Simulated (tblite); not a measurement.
## Energy and gradient calculation, with input and output: HfCl₄ (charge +1)

System: HfCl₄, charge +1, multiplicity 2.
Method: IPEA1-xTB, U-SCC (tblite 0.8.0).

The geometry is that of the parent species in another charge or spin state. The geometry comes from this level: PBE0-D4/def2-TZVP.

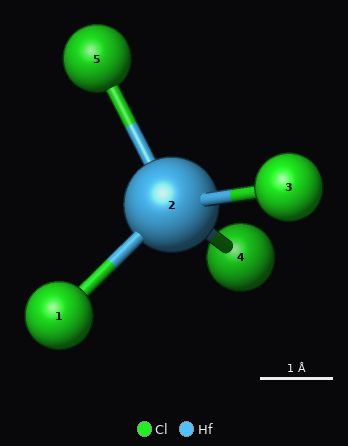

Figure 1. The input geometry (ball-and-stick view, seen at a tilt; atoms are numbered from 1 in the order of the input). Sticks mark near contacts.

Input (job.py):
```python
import json
import numpy as np
from tblite.interface import Calculator

symbols = ["Cl", "Hf", "Cl", "Cl", "Cl"]
numbers = np.array([17, 72, 17, 17, 17])
positions = np.array([  # bohr
    [-0.094335, -0.412943, 4.359693],
    [0.000227, -0.000057, 0.000057],
    [2.846419, -2.875710, -1.678152],
    [-3.991461, -0.777868, -1.626582],
    [1.239150, 4.066577, -1.055015],
])

calculator = Calculator("IPEA1-xTB", numbers, positions, charge=1, uhf=1)
calculator.set("verbosity", 0)
calculator.set("accuracy", 0.1)
calculator.add("spin-polarization", 1.0)
res = calculator.singlepoint()

print(f"Total energy: {res.get('energy') * 27.211386:.8f} eV")
eps = np.atleast_2d(res.get("orbital-energies")) * 27.211386
occ = np.atleast_2d(res.get("orbital-occupations"))
filled = occ.sum(axis=0) if eps.shape[0] == 1 else occ[0]
homo = np.nonzero(filled > 0.5)[0].max()
print(f"HOMO {eps[0, homo]:.4f} eV")
if homo + 1 < eps.shape[1]:
    print(f"LUMO {eps[0, homo + 1]:.4f} eV, gap {eps[0, homo + 1] - eps[0, homo]:.4f} eV")
mu = res.get("dipole") * 2.541746
print(f"|mu|: {np.linalg.norm(mu):.4f} D, components " + " ".join(f"{c:.4f}" for c in mu))
q = res.get("charges")
g = res.get("gradient")
print("atom     charge      dE/dx        dE/dy        dE/dz   (Eh/bohr)")
for i, s in enumerate(symbols):
    print(f"{s:<2}{i + 1:<3} {q[i]:9.4f} {g[i, 0]:12.7f} {g[i, 1]:12.7f} {g[i, 2]:12.7f}")
print(f"gradient norm {np.linalg.norm(g):.6f} Eh/bohr")
out = {k: np.asarray(res.get(k)).tolist() for k in ("energy", "gradient", "charges", "dipole", "orbital-energies", "orbital-occupations")}
out.update(symbols=symbols, positions=(positions * 0.529177210903).tolist())
json.dump(out, open("results.json", "w"))
```

Machine: 1 thread of Arm Neoverse V2, 24 GiB of memory available, shared host.

Launch command:
```bash
python job.py
```

Output:
```
Total energy: -499.01703694 eV
HOMO -17.9964 eV
LUMO -14.6410 eV, gap 3.3554 eV
|mu|: 0.0020 D, components 0.0019 -0.0005 0.0004
atom     charge      dE/dx        dE/dy        dE/dz   (Eh/bohr)
Cl1     -0.0201   -0.0003552   -0.0015352    0.0162187
Hf2      1.0806   -0.0000107    0.0000032   -0.0000011
Cl3     -0.0201    0.0105935   -0.0107056   -0.0062490
Cl4     -0.0202   -0.0148323   -0.0028887   -0.0060436
Cl5     -0.0201    0.0046047    0.0151263   -0.0039250
gradient norm 0.032584 Eh/bohr
```

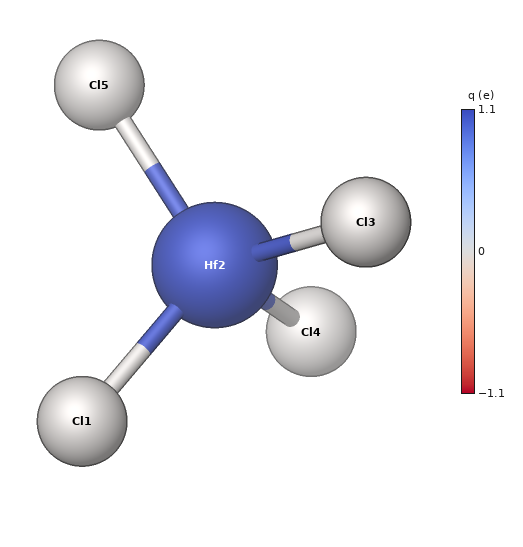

Figure 2. Mulliken charges, as the colour of each atom (ball-and-stick view, seen at a tilt; atoms are numbered from 1 in the order of the input). By element: Cl −0.02 and Hf +1.08 e.

Summary:

```csv
quantity,value
outcome,converged
total energy,−18.338538 hartree
basis functions,45
largest force,0.838 eV/Å
peak memory,0.07 GiB
```

The tblite run behind this (5 atoms in its input) took 0.12 s of wall time on one thread of Arm Neoverse V2. The machine was shared with other jobs.
